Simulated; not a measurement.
# Dielectric response of NaH (001) films, part 2 of 5

Aim: the electronic and static ε of rocksalt NaH (001) from films of several thicknesses in a field.

Plane-wave DFT, PBE, built-in PAW (the session's first sound run).

So far. Step 2 (Relaxation, 6 atoms, units 3): The gap is 3.22 eV, with the valence edge 4.19 eV and the conduction edge 0.97 eV under the upper vacuum level.

### Step 3. Single point on the relaxed film, 6 atoms, units 3

The film was relaxed beforehand; a single point on the relaxed positions gives its levels and potential.

Contents of input.yaml:

```yaml
crystal:
  lattice:
    - [3.45068109, 0.0, 0.0]
    - [0.0, 3.45068109, 0.0]
    - [0.0, 0.0, 22.88]
  atoms:
    - { symbol: Na, position: [0.5, 0.5, 0.3957811853] }
    - { symbol: H, position: [0.0, 0.0, 0.394595971] }
    - { symbol: Na, position: [0.0, 0.0, 0.5000000011] }
    - { symbol: H, position: [0.5, 0.5, 0.4999999991] }
    - { symbol: Na, position: [0.5, 0.5, 0.6042188166] }
    - { symbol: H, position: [0.0, 0.0, 0.6054040271] }
kpoints:
  mp_grid: { grid: [8, 8, 1] }
hamiltonian:
  xc: pbe
scf:
  occupations: { method: fixed }
  convergence: { dr2_threshold: 1.0e-09 }
efield:
  axis: 3
  dipole_correction: true
  ramp_position: 0.97
  ramp_width: 0.06
output:
  eigenvalues: true
  write_potential: true
  write_density: true
  volumetric_format: npy
```

Launch:

```sh
$ dft run input.yaml --threads 8 --pin off --max-ram 12288MiB --backend cpu --events-out ev --progress --plain --runs-dir out
```

Numbers of over 12 decimals in the logs are rounded to 6 here.

Output:

```text
[...]
Crystal: 6 atoms, lattice volume = 272.437 Å³
Basis set: ecut = 420 eV, 5297 PW (Γ)
Bands: 21, of which v1, the nominal top of the filled ones, is band 15 counted from 1 (14 counted from 0)
Symmetry: 8 space group operations
k-points: 15 of 64
[...]
SCF iter   1: F=—  HF=-4507.727850 eV  |F-HF|=—  |Δ(HF+E_count)|=         —  Δρ=5.77e-4  dr2=1.40e-3  ethr=1.77e-3  p=0.000 e·Å  D=2.57e-8 V/Å  ΔV_dip=-0.00 eV  dr2_dipole=4.20e-10  V_vac-E_F(+/−)=4.23/4.23 eV  ⟨swp⟩=4.8  Hψ=1223  notcnv=0  defer=49
[...]
SCF iter   7: F=-4507.727867 eV  HF=-4507.727867 eV  |F-HF|=2.10e-9  |Δ(HF+E_count)|=   3.63e-8  Δρ=1.94e-7  dr2=4.98e-11  ethr=3.28e-12  p=0.000 e·Å  D=1.36e-8 V/Å  ΔV_dip=-0.00 eV  dr2_dipole=1.43e-15  V_vac-E_F(+/−)=4.19/4.19 eV  ⟨swp⟩=3.1  Hψ=1104  notcnv=0
SCF 1 converged in 7 iterations: F = -4507.727867 eV  dr2 = 4.98e-11
[...]
WARN: The output density's exchange-correlation potential varies sharply where the density is thin. Do not read a vacuum level from v_tot or v_xc, or from such a field of the output density. On a cell that repeats whose density bears no net charge and no dipole along the vacuum's axis use v_es (v_loc + v_h of the components); under efield.dipole_correction with no amplitude use v_es + v_field, which holds any externa [...]
SCF converged after 7 iterations
Free energy (F): -4507.727867 eV
[...]
Internal energy: -4507.727867 eV  (E = F + TS)
E sigma→0 (E₀):  -4507.727867 eV
Fermi energy:    -2.550922 eV
Dipole field:    D = 0.000000 V/Å  (p = 0.000000 e·Å, saw-weighted, corrected)
Work function:   Φ+ = 4.1876 eV   Φ− = 4.1876 eV
[...]
--- Band table (eV; the first three rows and the last of 15) ---
  k-point 0: bands = [... 11 lower, -24.8720, -5.9177, -4.8304, -3.5598, 0.6699, 0.8851, 1.8689, 2.2983, ... 2 higher]
  k-point 1: bands = [... 11 lower, -24.8715, -5.7475, -4.6784, -3.4613, 0.8546, 1.0326, 2.0485, 2.4885, ... 2 higher]
  k-point 2: bands = [... 11 lower, -24.8702, -5.2565, -4.2570, -3.2474, 1.3537, 1.3910, 2.5336, 2.9180, ... 2 higher]
  k-point 14: bands = [... 11 lower, -24.8796, -2.8816, -2.6512, -2.5509, 2.1737, 2.1737, 3.3299, 3.3299, ... 2 higher]
```

The job ended after 2.2 s (8 threads of Arm Neoverse N1, shared host; peak memory 0.62 GiB).

In the SCF lines HF is the Harris–Foulkes energy and dr2 the Hartree energy of the density residual, in eV; the loop may stop once dr2 is under the threshold and the program's other checks hold. Hψ counts applications of the Hamiltonian.

This step gave:

```yaml
gap_on_the_k_mesh: 3.221 eV
dipole_along_the_normal: 8.61e-8 e·Å
electron_affinity_upper_face: 0.9669 eV
```

Running mean over 2.44 Å of the planar mean; the ramp of the sawtooth is left out. Electron's electrostatic potential energy less the highest filled level against z:

```csv
z (Å),electron's electrostatic potential energy less the highest filled level (eV)
4,4.19
5,4.19
6,4.17
7,3.94
8,1.43
9,0.144
10,-0.0440
11,0.0892
12,0.0730
13,-0.00877
14,0.176
15,1.89
16,4.00
17,4.17
18,4.19
19,4.19
```

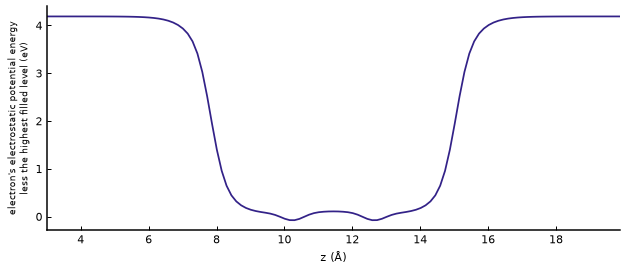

Electron's electrostatic potential energy less the highest filled level, plotted against z.

The gap is 3.22 eV, with the valence edge 4.19 eV and the conduction edge 0.97 eV under the upper vacuum level.

### Step 4. Single point, 6 atoms, units 3, field 0.1 V/Å

A sawtooth potential applies the field, turning back in the middle of the vacuum. With the dipole correction the typed value is the field outside the slab. The induced dipole is small, so the SCF threshold is tight.

Changes to input.yaml since step 3:

```diff
@@ -18,3 +18,3 @@
   occupations: { method: fixed }
-  convergence: { dr2_threshold: 1.0e-09 }
+  convergence: { dr2_threshold: 1.0e-10 }
 efield:
@@ -24,4 +24,4 @@
   ramp_width: 0.06
+  amplitude: 0.1
 output:
-  eigenvalues: true
   write_potential: true
```

Output:

```text
[...]
Crystal: 6 atoms, lattice volume = 272.437 Å³
Basis set: ecut = 420 eV, 5297 PW (Γ)
Bands: 21, of which v1, the nominal top of the filled ones, is band 15 counted from 1 (14 counted from 0)
Symmetry: 8 space group operations
k-points: 15 of 64
[...]
SCF iter   1: F=—  HF=-4509.559200 eV  |F-HF|=—  |Δ(HF+E_count)|=         —  Δρ=3.47e-2  dr2=4.86e0  ethr=3.10e-3  p=0.051 e·Å  D=3.41e-2 V/Å  ΔV_dip=-0.78 eV  dr2_dipole=6.59e-4  V_vac-E_F(+/−)=9.62/8.31 eV  ⟨swp⟩=5.9  Hψ=1267  notcnv=0  defer=57
[...]
SCF iter  11: F=-4507.729697 eV  HF=-4507.729697 eV  |F-HF|=1.27e-11  |Δ(HF+E_count)|=  3.43e-10  Δρ=6.34e-8  dr2=7.21e-12  ethr=1.00e-12  p=0.037 e·Å  D=2.43e-2 V/Å  ΔV_dip=-0.56 eV  dr2_dipole=4.77e-15  V_vac-E_F(+/−)=4.89/3.35 eV  ⟨swp⟩=2.9  Hψ=817  notcnv=0
SCF 1 converged in 11 iterations: F = -4507.729697 eV  dr2 = 7.21e-12
[...]
SCF converged after 11 iterations
[...]
Free energy (F): -4507.729697 eV
[...]
Internal energy: -4507.729697 eV  (E = F + TS)
E sigma→0 (E₀):  -4507.729697 eV
Fermi energy:    -2.511826 eV
Dipole field:    D = 0.024316 V/Å  (p = 0.036609 e·Å, saw-weighted, corrected)
Work function:   not extracted (applied field tilts the vacuum); planar V_es + V_field profile in the machine report
[...]
--- Band table (eV; the first three rows and the last of 15) ---
  k-point 0: bands = [... 11 lower, -24.8730, -5.9214, -4.8317, -3.5585, 0.5085, 1.0131, 1.6073, 2.4721, ... 2 higher]
  k-point 1: bands = [... 11 lower, -24.8724, -5.7511, -4.6798, -3.4599, 0.6848, 1.1728, 1.7842, 2.6604, ... 2 higher]
  k-point 2: bands = [... 11 lower, -24.8711, -5.2603, -4.2588, -3.2454, 1.1523, 1.5702, 2.2811, 2.9334, ... 2 higher]
  k-point 14: bands = [... 11 lower, -24.8805, -2.8828, -2.6926, -2.5118, 2.1701, 2.1701, 3.3287, 3.3287, ... 2 higher]
```

It took 2.4 s on 8 threads; peak memory 0.6 GiB; 17 s of CPU time.

This step gave:

```yaml
gap_on_the_k_mesh: 3.020 eV
dipole_along_the_normal: 0.03661 e·Å
```

The dipole is 0.0366 e·Å, and the gap on the mesh 3.020 eV.

### Step 5. Atoms held, 6 atoms, units 3, field -0.1 V/Å

Changes to input.yaml since step 4:

```diff
@@ -24,3 +24,3 @@
   ramp_width: 0.06
-  amplitude: 0.1
+  amplitude: -0.1
 output:
```

Output:

```text
[...]
Crystal: 6 atoms, lattice volume = 272.437 Å³
Basis set: ecut = 420 eV, 5297 PW (Γ)
Bands: 21, of which v1, the nominal top of the filled ones, is band 15 counted from 1 (14 counted from 0)
Symmetry: 8 space group operations
k-points: 15 of 64
[...]
k-point 0: bands = [... 11 lower, -24.8730, -5.9214, -4.8317, -3.5585, 0.5085, 1.0131, 1.6073, 2.4721, ... 2 higher]
  k-point 1: bands = [... 11 lower, -24.8724, -5.7511, -4.6798, -3.4599, 0.6848, 1.1728, 1.7842, 2.6604, ... 2 higher]
  k-point 2: bands = [... 11 lower, -24.8711, -5.2603, -4.2588, -3.2454, 1.1523, 1.5702, 2.2811, 2.9334, ... 2 higher]
  k-point 14: bands = [... 11 lower, -24.8805, -2.8828, -2.6926, -2.5118, 2.1701, 2.1701, 3.3287, 3.3287, ... 2 higher]
[key lines of the parts left out:]
SCF converged after 11 iterations
Free energy (F): -4507.729697 eV
Fermi energy:    -2.511826 eV
Dipole field:    D = -0.024316 V/Å  (p = -0.036609 e·Å, saw-weighted, corrected)
```

Run time: 2.4 s. Hardware: 8 threads; peak memory 0.6 GiB.

The dipole is -0.0366 e·Å, and the gap on the mesh 3.020 eV.

### Step 6. Response with the atoms held, 6 atoms, units 3

This step: plane-wave DFT, PBE, built-in PAW; response to a field along the normal, atoms held.

The two fields give this film's response with the atoms held: the electronic part.

This step gave:

```
equivalent conductor thickness p/(ε₀AE) : 5.563 Å
distance between the outer atoms        : 4.823 Å
thickness                               : 7.32 Å
```

Local field over the applied field, running mean. From the potentials at -0.1 and 0.1 V/Å; running mean over 2.44 Å, taken twice. Table of local field over applied field by z:

```
z (Å)  local field over applied field
    6                           0.934
    8                           0.529
   10                           0.300
   12                           0.308
   14                           0.362
   16                           0.798
   18                           0.990
```

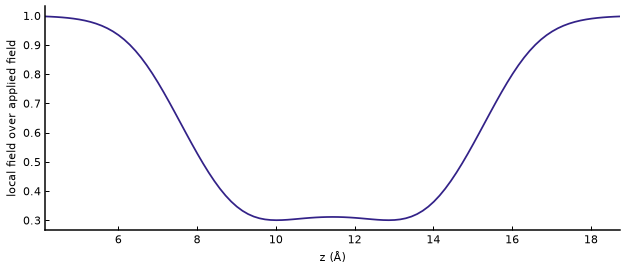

Local field over applied field, plotted against z.

The induced electron density oscillates, so the rows of the table below give means over windows of 1 Å about each position, cut where the curve ends. Its maxima inside the range that stand out by 2 % of the span (Å: e/Å³ per V/Å): 8.3: 0.00323, 10.9: 0.00246, 13.3: 0.00270. Its minima: 9.6: -0.00270, 12.0: -0.00246, 14.6: -0.00323.

Electrons, planar mean, per unit field. The induced electron density by z; means over each step:

| z (Å) | induced electron density (e/Å³ per V/Å) |
| --- | --- |
| 5 | 3.6e-5 |
| 6 | 2.3e-4 |
| 7 | 0.00111 |
| 8 | 0.00283 |
| 9 | 1.7e-5 |
| 10 | -0.00113 |
| 11 | 0.00158 |
| 12 | -0.00170 |
| 13 | 0.00153 |
| 14 | -6.7e-4 |
| 15 | -0.00269 |
| 16 | -9.4e-4 |
| 17 | -1.9e-4 |
| 18 | -2.9e-5 |

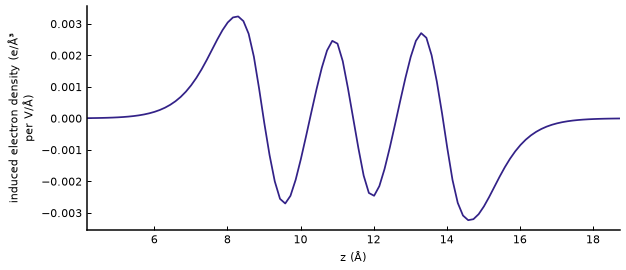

Induced electron density, plotted against z.

By hand: between -0.1 and 0.1 V/Å the dipole changes by 0.07322 e·Å, a slope of 0.3661 e·Å²/V. A perfect conductor of thickness t has p = ε₀AEt, so t = 180.95 × 0.3661 / 11.907 = 5.56 Å (e/ε₀ = 180.95 V·Å, A in Å²).

The induced dipole is that of a conductor 5.56 Å thick.

### Step 7. Field on, atoms free, 6 atoms, field 0.05 V/Å

This step: plane-wave DFT, PBE, built-in PAW.

Now the atoms may follow the field. A weak field makes forces of meV/Å to tens of meV/Å, so the force tolerance is set well below the usual one.

Changes to input.yaml since step 5:

```diff
@@ -24,3 +24,6 @@
   ramp_width: 0.06
-  amplitude: -0.1
+  amplitude: 0.05
+relax:
+  f_tol: 0.0006
+  max_steps: 70
 output:
```

Output:

```text
[...]
Crystal: 6 atoms, lattice volume = 272.437 Å³
Basis set: ecut = 420 eV, 5297 PW (Γ), exchange–correlation on 48×48×320 points (8 copies of the dense FFT grid, shifted against one another)
Bands: 21, of which v1, the nominal top of the filled ones, is band 15 counted from 1 (14 counted from 0)
Symmetry: 8 space group operations
k-points: 15 of 64
[...]
SCF iter   1: F=—  HF=-4509.557220 eV  |F-HF|=—  |Δ(HF+E_count)|=         —  Δρ=3.47e-2  dr2=4.86e0  ethr=3.10e-3  p=0.026 e·Å  D=1.70e-2 V/Å  ΔV_dip=-0.39 eV  dr2_dipole=1.64e-4  V_vac-E_F(+/−)=9.31/8.65 eV  ⟨swp⟩=5.9  Hψ=1286  notcnv=0  defer=57
[...]
SCF iter  11: F=-4507.728188 eV  HF=-4507.728188 eV  |F-HF|=7.28e-12  |Δ(HF+E_count)|=  7.48e-10  Δρ=4.74e-8  dr2=4.27e-12  ethr=1.00e-12  p=0.018 e·Å  D=1.22e-2 V/Å  ΔV_dip=-0.28 eV  dr2_dipole=2.86e-15  V_vac-E_F(+/−)=4.54/3.78 eV  ⟨swp⟩=5.7  Hψ=1246  notcnv=0
SCF 1 converged in 11 iterations: F = -4507.728188 eV  dr2 = 4.27e-12
[...]
relax step   1: F+E_penalty+E_count = -4507.72818781 eV  Δ(F+E_penalty+E_count) = +0.000e0 eV  max|allowed force component| = 1.684e-2 eV/Å  Δτ_max = 0.0000 Å  (11 SCF iters, accepted)
[...]
SCF iter   7: F=-4507.727281 eV  HF=-4507.727281 eV  |F-HF|=4.64e-11  |Δ(HF+E_count)|=   4.82e-9  Δρ=1.15e-7  dr2=5.25e-11  ethr=1.00e-12  p=0.038 e·Å  D=2.52e-2 V/Å  ΔV_dip=-0.58 eV  dr2_dipole=4.11e-12  V_vac-E_F(+/−)=4.40/3.93 eV  ⟨swp⟩=6.5  Hψ=1328  notcnv=0
SCF 2 converged in 7 iterations: F = -4507.727281 eV  dr2 = 5.25e-11
relax step   2: F+E_penalty+E_count = -4507.72728064 eV  Δ(F+E_penalty+E_count) = +9.072e-4 eV  max|allowed force component| = 4.602e-2 eV/Å  Δτ_max = 0.0176 Å  (7 SCF iters, rejected (line search))
SCF iter   1: F=—  HF=-4507.728703 eV  |F-HF|=—  |Δ(HF+E_count)|=         —  Δρ=3.32e-4  dr2=8.89e-4  ethr=3.96e-5  p=0.038 e·Å  D=2.52e-2 V/Å  ΔV_dip=-0.58 eV  dr2_dipole=3.54e-4  V_vac-E_F(+/−)=4.40/3.93 eV  ⟨swp⟩=3.1  Hψ=668  notcnv=0  defer=60
[...]
SCF iter   7: F=-4507.728349 eV  HF=-4507.728349 eV  |F-HF|=7.46e-11  |Δ(HF+E_count)|=   1.81e-9  Δρ=1.35e-7  dr2=3.87e-11  ethr=1.00e-12  p=0.025 e·Å  D=1.65e-2 V/Å  ΔV_dip=-0.38 eV  dr2_dipole=4.55e-15  V_vac-E_F(+/−)=4.51/3.84 eV  ⟨swp⟩=4.5  Hψ=1390  notcnv=0
SCF 3 converged in 7 iterations: F = -4507.728349 eV  dr2 = 3.87e-11
relax step   3: F+E_penalty+E_count = -4507.72834873 eV  Δ(F+E_penalty+E_count) = -1.609e-4 eV  max|allowed force component| = 2.402e-3 eV/Å  Δτ_max = 0.0051 Å  (7 SCF iters, accepted)
[...]
relax step   4: F+E_penalty+E_count = -4507.72831101 eV  Δ(F+E_penalty+E_count) = +3.772e-5 eV  max|allowed force component| = 1.410e-2 eV/Å  Δτ_max = 0.0039 Å  (6 SCF iters, rejected (line search))
SCF iter   1: F=—  HF=-4507.728358 eV  |F-HF|=—  |Δ(HF+E_count)|=         —  Δρ=8.68e-5  dr2=6.07e-5  ethr=1.90e-6  p=0.023 e·Å  D=1.52e-2 V/Å  ΔV_dip=-0.35 eV  dr2_dipole=1.02e-5  V_vac-E_F(+/−)=4.52/3.82 eV  ⟨swp⟩=2.7  Hψ=628  notcnv=0  defer=60
[...]
SCF iter   6: F=-4507.728350 eV  HF=-4507.728350 eV  |F-HF|=7.91e-11  |Δ(HF+E_count)|=  5.90e-10  Δρ=7.37e-8  dr2=2.01e-11  ethr=1.00e-12  p=0.025 e·Å  D=1.64e-2 V/Å  ΔV_dip=-0.38 eV  dr2_dipole=5.77e-13  V_vac-E_F(+/−)=4.51/3.84 eV  ⟨swp⟩=6.0  Hψ=1269  notcnv=0
SCF 5 converged in 6 iterations: F = -4507.728350 eV  dr2 = 2.01e-11
relax step   5: F+E_penalty+E_count = -4507.72834968 eV  Δ(F+E_penalty+E_count) = -9.548e-7 eV  max|allowed force component| = 1.120e-4 eV/Å  Δτ_max = 0.0006 Å  (6 SCF iters, accepted)
NSCF: frozen V_eff on 15 k-points
[...]
SCF converged after 6 iterations
[...]
Free energy (F): -4507.728350 eV
[...]
Internal energy: -4507.728350 eV  (E = F + TS)
E sigma→0 (E₀):  -4507.728350 eV
Fermi energy:    -2.550772 eV
Dipole field:    D = 0.016408 V/Å  (p = 0.024704 e·Å, saw-weighted, corrected)
Work function:   not extracted (applied field tilts the vacuum); planar V_es + V_field profile in the machine report
[...]
--- Forces (eV/Å), atoms counted from 1 ---
  atom   1  Na     0.00000000     0.00000000     0.00001474
  atom   2  H      0.00000000     0.00000000     0.00009819
  atom   3  Na     0.00000000     0.00000000    -0.00011318
  atom   4  H     -0.00000000     0.00000000    -0.00007301
  atom   5  Na     0.00000000     0.00000000     0.00001471
  atom   6  H      0.00000000     0.00000000     0.00005166
  max |Σ_I F_I| component: 6.90e-6 eV/Å
--- Band table (eV; the first three rows and the last of 15) ---
  k-point 0: bands = [... 11 lower, -24.8708, -5.9186, -4.8306, -3.5588, 0.6467, 0.9000, 1.8145, 2.3471, ... 2 higher]
  k-point 1: bands = [... 11 lower, -24.8702, -5.7483, -4.6786, -3.4603, 0.8290, 1.0506, 1.9940, 2.5368, ... 2 higher]
  k-point 2: bands = [... 11 lower, -24.8689, -5.2573, -4.2573, -3.2467, 1.3085, 1.4302, 2.4837, 2.9276, ... 2 higher]
  k-point 14: bands = [... 11 lower, -24.8781, -2.8818, -2.6524, -2.5508, 2.1730, 2.1730, 3.3299, 3.3299, ... 2 higher]
--- Relaxed structure (5 steps of the walk, 3 accepted, 0 SCFs on fresh bases) ---
  F+E_penalty+E_count = -4507.72834968 eV   max|allowed force component| = 1.120e-4 eV/Å
  atoms:
    - { symbol: Na, position: [0.5, 0.5, 0.395990] }
    - { symbol: H, position: [0, 0.0, 0.394466] }
    - { symbol: Na, position: [0, 0.0, 0.500119] }
    - { symbol: H, position: [0.5, 0.5, 0.499916] }
    - { symbol: Na, position: [0.5, 0.5, 0.604333] }
    - { symbol: H, position: [0, 0.0, 0.605176] }
```

The job ended after 6.3 s (8 threads; peak memory 0.62 GiB; 45 s of CPU time).

Relaxation path:

```
step  energy less that of the first step (eV)  largest force component (eV/Å)
   1                                   0.0000                          0.0168
   2                                   0.0009                          0.0460
   3                                  -0.0002                          0.0024
   4                                  -0.0001                          0.0141
   5                                  -0.0002                          0.0001
```

Relaxation steps 2, 4 were tried and not accepted.

The run keeps the 8 symmetry operations that it works with, so distortions that break them were not tested.

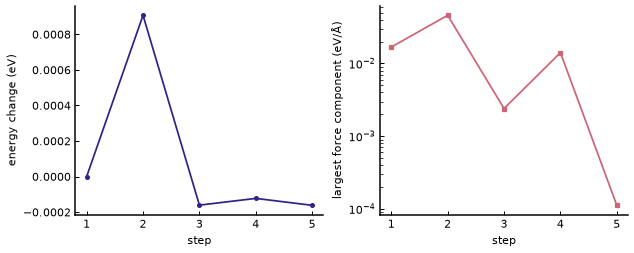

Energy and largest force along the relaxation.

Final coordinates:

```xyz
6
Lattice="3.4507 0.0000 0.0000 0.0000 3.4507 0.0000 0.0000 0.0000 22.8800" Properties=species:S:1:pos:R:3
Na    1.7253    1.7253    9.0602
H     0.0000    0.0000    9.0254
Na    0.0000    0.0000   11.4427
H     1.7253    1.7253   11.4381
Na    1.7253    1.7253   13.8271
H     0.0000    0.0000   13.8464
```

Numbers from this step:

```
gap on the k-mesh       : 3.198 eV
dipole along the normal : 0.02470 e·Å
```

The relaxation took 5 steps and lowered the energy by 1.6e-4 eV; the largest force on the free atoms ends at 1.1e-4 eV/Å.

The dipole is 0.0247 e·Å, and the gap on the mesh 3.198 eV.

### Step 8. Field on, atoms free, 6 atoms, field -0.05 V/Å

The opposite sign, again from the field-free geometry; the difference of the two cancels what relaxes without a field.

Changes to input.yaml since step 7:

```diff
@@ -24,3 +24,3 @@
   ramp_width: 0.06
-  amplitude: 0.05
+  amplitude: -0.05
 relax:
```

Output:

```text
[...]
Crystal: 6 atoms, lattice volume = 272.437 Å³
Basis set: ecut = 420 eV, 5297 PW (Γ), exchange–correlation on 48×48×320 points (8 copies of the dense FFT grid, shifted against one another)
Bands: 21, of which v1, the nominal top of the filled ones, is band 15 counted from 1 (14 counted from 0)
Symmetry: 8 space group operations
k-points: 15 of 64
[...]
--- Relaxed structure (5 steps of the walk, 3 accepted, 0 SCFs on fresh bases) ---
  F+E_penalty+E_count = -4507.72834969 eV   max|allowed force component| = 3.879e-5 eV/Å
  atoms:
    - { symbol: Na, position: [0.5, 0.5, 0.395666] }
    - { symbol: H, position: [0, 0.0, 0.394824] }
    - { symbol: Na, position: [0, 0.0, 0.499883] }
    - { symbol: H, position: [0.5, 0.5, 0.500085] }
    - { symbol: Na, position: [0.5, 0.5, 0.604009] }
    - { symbol: H, position: [0, 0.0, 0.605532] }
[key lines of the parts left out:]
SCF converged after 6 iterations
Free energy (F): -4507.728350 eV
Fermi energy:    -2.550755 eV
Dipole field:    D = -0.016401 V/Å  (p = -0.024693 e·Å, saw-weighted, corrected)
```

Run time: 6.3 s. Hardware: 8 threads; peak memory 0.61 GiB; 45 s of CPU time.

Relaxation path:

```csv
step,energy less that of the first step (eV),largest force component (eV/Å)
1,0.0000,0.0168
2,0.0009,0.0460
3,-0.0002,0.0009
4,-0.0001,0.0070
5,-0.0002,0.0000
```

Relaxation steps 2, 4 were tried and not accepted.

The run keeps the 8 symmetry operations that it works with, so distortions that break them were not tested.

The relaxed structure:

```cif
data_structure
_symmetry_space_group_name_H-M 'P 1'
_symmetry_Int_Tables_number 1
_cell_length_a 3.4507
_cell_length_b 3.4507
_cell_length_c 22.8800
_cell_angle_alpha 90.000
_cell_angle_beta 90.000
_cell_angle_gamma 90.000
_cell_volume 272.44
loop_
_atom_site_label
_atom_site_type_symbol
_atom_site_fract_x
_atom_site_fract_y
_atom_site_fract_z
_atom_site_occupancy
Na1 Na 0.50000 0.50000 0.39567 1
H2 H 0.00000 0.00000 0.39482 1
Na3 Na 0.00000 0.00000 0.49988 1
H4 H 0.50000 0.50000 0.50008 1
Na5 Na 0.50000 0.50000 0.60401 1
H6 H 0.00000 0.00000 0.60553 1
```

The relaxation took 5 steps and lowered the energy by 1.6e-4 eV; the largest force on the free atoms ends at 3.9e-5 eV/Å.

The dipole is -0.0247 e·Å, and the gap on the mesh 3.197 eV.

### Step 9. Response with the atoms relaxed, 6 atoms, units 3

This step: plane-wave DFT, PBE, built-in PAW; response to a field along the normal, atoms relaxed.

The two relaxed runs give the static response.

This step gave:

| Item | Value |
| --- | --- |
| equivalent conductor thickness p/(ε₀AE) | 7.507 Å |
| distance between the outer atoms | 4.821 Å |

Local field over the applied field, running mean. From the potentials at -0.05 and 0.05 V/Å; running mean over 2.44 Å, taken twice. The local field over applied field by z:

```
z (Å)  local field over applied field
    5                           0.989
    6                           0.945
    7                           0.744
    8                           0.341
    9                          0.0216
   10                          0.0385
   11                           0.117
   12                           0.108
   13                          0.0292
   14                          0.0463
   15                           0.387
   16                           0.790
   17                           0.953
   18                           0.991
```

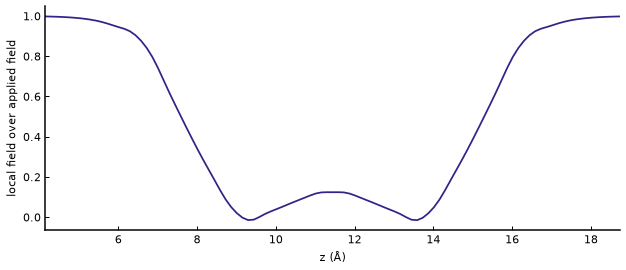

Local field over applied field against z.

The induced dipole is that of a conductor 7.51 Å thick.

(Part 2 of 5 ends here.)

[Logs are printed without paths, hosts, clocks, repeated set-up lines and the standing remarks that a program may print on its own settings, such as how far it seeks lower states.]

[Hosts, paths, dates, database ids (printed as entryN), source tags and the programs' standing remarks are cut or masked in the printed files.]

[Maps of the electrostatic potential energy from the program leave out the sawtooth potential of an applied field or a dipole correction, so their vacuum need not be flat; planar profiles and work functions include it.]
